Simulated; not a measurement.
# ClH4PSiSn: rigid scan of one bond length, by script

Wanted for ClH4PSiSn: a rigid scan of one bond length. SMILES: [Cl][SnH]1[SiH2][PH]1.

Program: an electronic-structure code, driven from Python. Level of theory: PBE0/def2-SVP. These are calculated values, not measurements.

### Step 1. Starting point

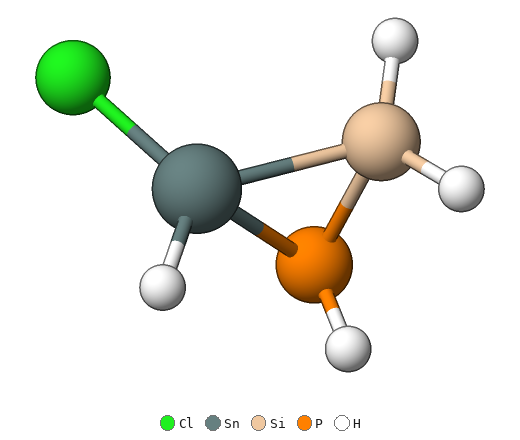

The structure that the script starts from, seen from a chosen angle (chlorine green, tin teal, silicon light orange, phosphorus orange, hydrogen white).

No structure file is read: the coordinates are typed or built in the script.

### Step 2. Script

The input, scan_clh4psisn.py:

```python
from dataclasses import dataclass

import dft as az
import matplotlib.pyplot as plt
import numpy as np


@dataclass(frozen=True)
class RunConfig:
    basis: str = "def2-SVP"
    functional: str = "PBE0"


cfg = RunConfig()

geometry_ang = [
    ("Cl", (-2.8072, -1.2345, 0.8611)),
    ("Sn", (-0.5454, -0.76, 0.9119)),
    ("Si", (0.1318, 1.2389, -0.441)),
    ("P", (0.4665, -0.6854, -1.4232)),
    ("H", (0.5375, -1.6312, 1.9688)),
    ("H", (-0.9615, 2.0435, -0.948)),
    ("H", (1.4749, 1.8343, -0.022)),
    ("H", (1.7956, -0.8627, -0.9634)),
]
clh4psisn = az.Crystal.molecule()
for symbol, xyz in geometry_ang:
    clh4psisn = clh4psisn.atom(symbol, xyz)

symbols = [site.symbol for site in clh4psisn.cartesian_sites]
start = np.array([site.position_ang for site in clh4psisn.cartesian_sites])
axis = (start[4] - start[1]) / np.linalg.norm(start[4] - start[1])
moving = [4]
lengths, energies = [1.48, 1.61, 1.75, 1.92, 2.18, 2.62, 3.14, 3.84], []
for length in lengths:
    xyz = start.copy()
    xyz[moving] += (length - np.linalg.norm(start[4] - start[1])) * axis
    point = az.Crystal.molecule()
    for symbol, place in zip(symbols, xyz):
        point = point.atom(symbol, place.tolist())
    base = (
        point.calculation()
        .basis(gaussian=cfg.basis)
        .functional(cfg.functional)
    )
    data = base.run(threads=1).report
    energies.append(data["free_energy_ev"])
    print(f"r = {length:6.3f} A  E = {energies[-1]:.5f} eV  <S^2> = {abs(data['mean_field']['state']['spin_squared']):.3f}")

print("energy above the lowest point (eV):", [round(e - min(energies), 3) for e in energies])
plt.figure(figsize=(4.5, 3))
plt.plot(lengths, np.array(energies) - min(energies), "o-")
plt.xlabel("bond length (A)")
plt.ylabel("E - E(min) (eV)")
plt.tight_layout()
plt.savefig("scan.png", dpi=100)
```

### Step 3. The calls as engine input

The package turns the script's settings into the engine's input (first run):

```yaml
crystal:
  periodic: [false, false, false]
  atoms:
    - { symbol: Cl, position_ang: [-2.8072, -1.2345, 0.8611] }
    - { symbol: Sn, position_ang: [-0.5454, -0.76, 0.9119] }
    - { symbol: Si, position_ang: [0.1318, 1.2389, -0.441] }
    - { symbol: P, position_ang: [0.4665, -0.6854, -1.4232] }
    - { symbol: H, position_ang: [0.3724944885988102, -1.4984520070803244, 1.807756205559223] }
    - { symbol: H, position_ang: [-0.9615, 2.0435, -0.948] }
    - { symbol: H, position_ang: [1.4749, 1.8343, -0.022] }
    - { symbol: H, position_ang: [1.7956, -0.8627, -0.9634] }
basis:
  gaussian:
    orbitals: def2-SVP
hamiltonian:
  xc: pbe0
```

### Step 4. The run

Started as:

```console
$ python scan_clh4psisn.py
```

The program printed:

```text
r =  1.480 A  E = -35565.31835 eV  <S^2> = 0.000
r =  1.610 A  E = -35565.71939 eV  <S^2> = 0.000
r =  1.750 A  E = -35565.76910 eV  <S^2> = 0.000
r =  1.920 A  E = -35565.53266 eV  <S^2> = 0.000
r =  2.180 A  E = -35564.90045 eV  <S^2> = 0.000
r =  2.620 A  E = -35563.74052 eV  <S^2> = 0.000
r =  3.140 A  E = -35562.66537 eV  <S^2> = 0.000
r =  3.840 A  E = -35561.78114 eV  <S^2> = 0.000
energy above the lowest point (eV): [0.451, 0.05, 0.0, 0.236, 0.869, 2.029, 3.104, 3.988]
```

It took 38 s on 1 thread of Arm Neoverse V1, shared host; peak memory 0.33 GiB.

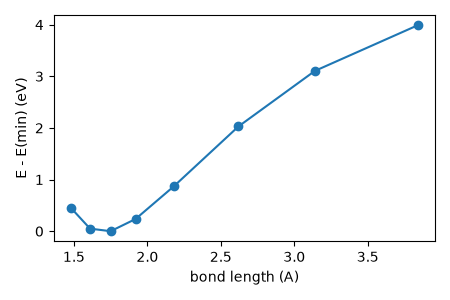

The script's own figure, scan.png.

### Step 5. Inputs of later runs

The engine's inputs for some of the other runs:

Run 2, against run 1:

```diff
@@ -8 +8 @@
-    - { symbol: H, position_ang: [0.3724944885988102, -1.4984520070803244, 1.807756205559223] }
+    - { symbol: H, position_ang: [0.4531203558405976, -1.563316034729272, 1.8864462776691548] }
```

Run 4, against run 1:

```diff
@@ -8 +8 @@
-    - { symbol: H, position_ang: [0.3724944885988102, -1.4984520070803244, 1.807756205559223] }
+    - { symbol: H, position_ang: [0.6453820392633213, -1.7179917929690696, 2.074091834238992] }
```

Run 6, against run 1:

```diff
@@ -8 +8 @@
-    - { symbol: H, position_ang: [0.3724944885988102, -1.4984520070803244, 1.807756205559223] }
+    - { symbol: H, position_ang: [1.0795213244114072, -2.0672596341557097, 2.4978076071386246] }
```

### Step 6. What each run gave

From the records of these 8 runs:

| run | distance (Å) | energy from run 3 (eV) | SCF cycles | CPU time (s) |
| --- | --- | --- | --- | --- |
| 1 | 1.48 | 0.4507 | 17 | 4.4 |
| 2 | 1.61 | 0.0497 | 18 | 4.5 |
| 3 | 1.75 | 0.0000 | 17 | 4.3 |
| 4 | 1.92 | 0.2364 | 18 | 4.3 |
| 5 | 2.18 | 0.8686 | 18 | 4.3 |
| 6 | 2.62 | 2.0286 | 19 | 4.8 |
| 7 | 3.14 | 3.1037 | 21 | 4.7 |
| 8 | 3.84 | 3.9880 | 15 | 5.3 |

### Step 7. Outcome

| quantity | value |
| --- | --- |
| runs compared | 8 |
| range of energy | 3.988 eV |
| lowest point, distance (Å) | 1.75 |

The curve has its lowest point inside the range, at 1.75. The ends stand 0.451 and 3.99 eV above it. The distance scanned is the script's pair 1, 4. What to keep in mind:
- Total energies depend on the basis set; only differences at equal settings carry meaning.
- The rest of the molecule is held rigid at a force-field or estimated start geometry, and the basis set is modest; single-reference methods fail as a bond breaks.
- def2 sets replace the cores of elements past krypton by effective core potentials.
